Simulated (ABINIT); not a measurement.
Consider SrTlF3, space group Pm-3m.

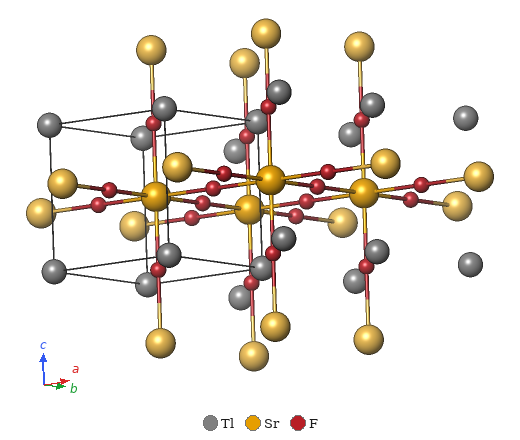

The structure (thallium grey, strontium orange, fluorine red). 2×2×1 cells are drawn. Some periodic images of atoms are drawn too.

It takes space group Pm-3m (No. 221, cubic). Conventional cell: a = 4.597 Å, b = 4.597 Å, c = 4.597 Å, α = 90.00°, β = 90.00°, γ = 90.00°. Nearest to Tl lie 12 F at 3.25 Å. Sr has 6 F at 2.30 Å nearest. Nearest to F lie 2 Sr at 2.30 Å. Farther neighbours and most contacts between anions are not listed.

```
Tl Sr F
1.0
     4.59710    0.00000    0.00000
     0.00000    4.59710    0.00000
     0.00000    0.00000    4.59710
Tl Sr F
1 1 3
Direct
  0.00000 0.00000 0.00000
  0.50000 0.50000 0.50000
  0.50000 0.50000 0.00000
  0.50000 0.00000 0.50000
  0.00000 0.50000 0.50000
```

Method: DFT LDA, scalar-relativistic, plane waves, PseudoDojo norm-conserving pseudopotentials (ABINIT 10.8.3). Run with cutoff 34 Ha, 4×4×4 k-mesh, nonlocal form spherical harmonics, fixed occupations, q point (0, 0, 0), field response on, tolvrs 1.00e-10.

The structure was built from a prototype and need not be the compound's stable phase.

Give the Born charge (rows field, columns displacement), before the sum rule at this level of theory.

Neutrality makes the Born charges add up to zero, which they do to 0.01 e. The most electronegative element, F, alone carries negative charge. Symmetry leaves 3 kinds of site among the 5 atoms, and equivalent atoms share their principal values. Mean Born charge (rows field, columns displacement), before the sum rule: Tl1 1.65, Sr2 2.51, F3 -1.38 e.

Born charge (rows field, columns displacement), before the sum rule (e), principal values of the symmetric part by kind of site:

```csv
atom,atoms with these values,low,middle,high,mean
Tl1,1,1.65,1.65,1.65,1.65
Sr2,1,2.51,2.51,2.51,2.51
F3,3,-1.70,-1.23,-1.23,-1.38
```

In full for Sr2:

```
2.51 0.00 0.00
0.00 2.51 0.00
0.00 0.00 2.51
```

Measured cost of this study's runs, whether or not they are used above (ABINIT, LDA, SrTlF3, 5 atoms, k-mesh 4×4×4, cutoff 34 Ha), all on 4 MPI ranks of Arm Neoverse V1, shared host:

| run | wall time |
| --- | --- |
| single point | 12 s |
| zone-centre linear response | 4 min |

Each time is that of one step. Some steps read the files of earlier runs, which need not all be listed here.

[Host names and launcher messages were left out of these logs when they were recorded.]

[Logs are printed without paths, hosts, clocks, repeated set-up lines and the standing remarks that a program may print on its own settings, such as how far it seeks lower states.]

[Hosts, paths, dates, database ids (printed as entryN), source tags and the programs' standing remarks are cut or masked in the printed files.]
